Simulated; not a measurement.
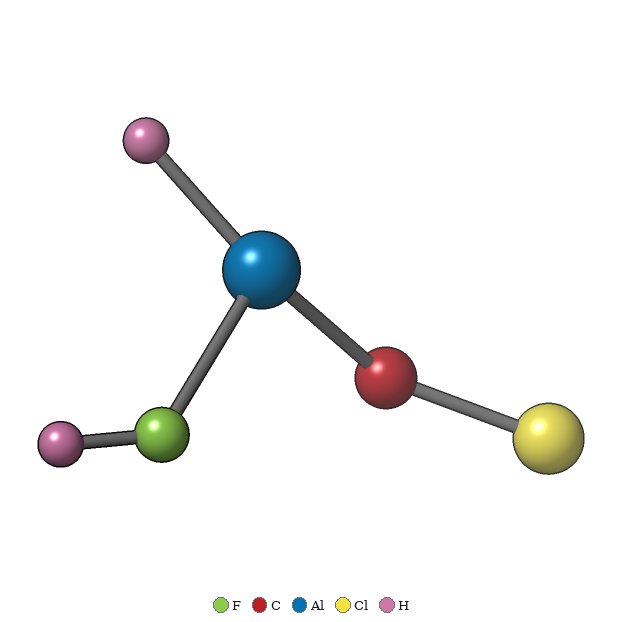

Charge +1, singlet. The computed structure is the end point of a PBE0-D4/def2-TZVP optimisation. No frequency run is at hand to confirm it as a minimum. Level of theory: RKS PBE0-D4/def2-TZVPP.

What does the calculation give?

The species is CH₂AlClF⁺.
- HOMO energy (Kohn–Sham orbital): −10.90 eV
- LUMO energy (Kohn–Sham orbital): −8.75 eV
- HOMO–LUMO gap: 2.15 eV

The PBE0-D4/def2-TZVPP run behind this (6 atoms in its input) took 2.5 s on 2 threads of Intel Xeon Platinum 8488C. The host was shared, so the time is rough. The program was a development build.
